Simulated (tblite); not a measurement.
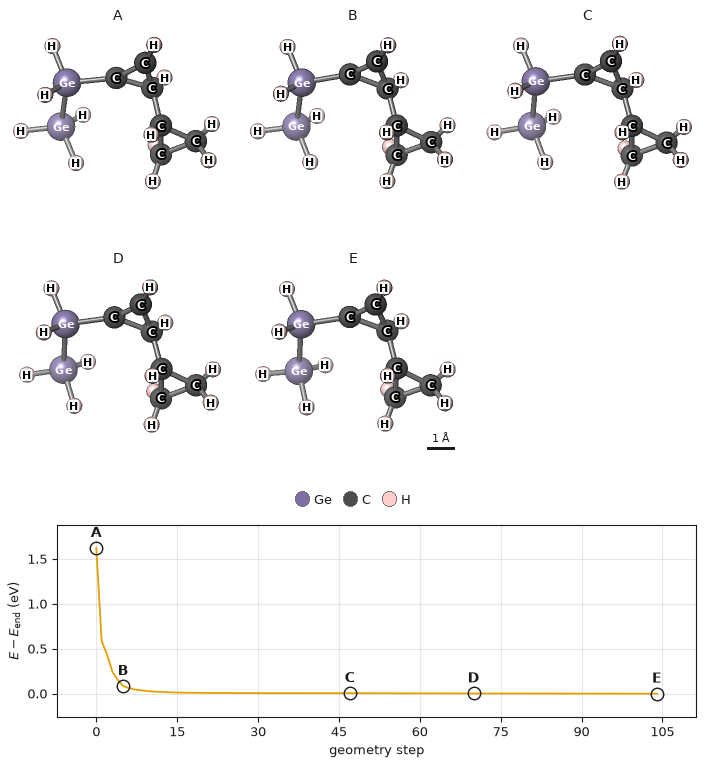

Frames of a relaxation of C$_{6}$H$_{12}$Ge$_{2}$, marked on the history of the run. The picture is a ball-and-stick view, seen at a tilt.

Method: GFN2-xTB geometry optimisation, gas phase in tblite. 

Question: What happens along the run?

Answer: Over 104 geometry steps the energy falls by 1.621 eV. An H atom moves most after the best rigid fit: 0.46 Å. By element the largest moves are H 0.46 Å, C 0.20 Å, Ge 0.17 Å. Some distances before and after: C–C 1.453 → 1.308 Å, C–C 1.403 → 1.520 Å, C–C 1.384 → 1.488 Å, Ge–H 1.562 → 1.497 Å. Among the angles between lasting bonds that change: C–C–C 62.8° → 51.5°, Ge–C–C 149.8° → 140.6°, H–C–H 122.7° → 113.7°. From step 0 to 5: a C atom moves most (0.18 Å), energy −1.537 eV. From step 5 to 47: an H atom moves most (0.14 Å), energy −0.080 eV. From step 47 to 70: an H atom moves most (0.22 Å), energy −0.003 eV. From step 70 to 104: an H atom moves most (0.17 Å), energy −0.002 eV.

```
step  E − E(0), eV
   0        0.0000
   1       -1.0361
   2       -1.1869
   3       -1.3794
   4       -1.4702
   5       -1.5366
   6       -1.5581
   7       -1.5740
   8       -1.5816
   9       -1.5894
  10       -1.5950
  15       -1.6091
  20       -1.6126
  25       -1.6141
  30       -1.6152
  35       -1.6156
  40       -1.6159
  45       -1.6161
  50       -1.6165
  55       -1.6176
  59       -1.6181
  64       -1.6185
  69       -1.6190
  74       -1.6195
  79       -1.6198
  84       -1.6201
  89       -1.6205
  94       -1.6210
  99       -1.6213
 104       -1.6214
```

Cost: the GFN2-xTB geometry optimisation behind this (20 atoms in its input) took 0.96 s on one thread of Intel Xeon Platinum 8488C, with a peak memory of 0.18 GiB. The host was shared with other jobs.
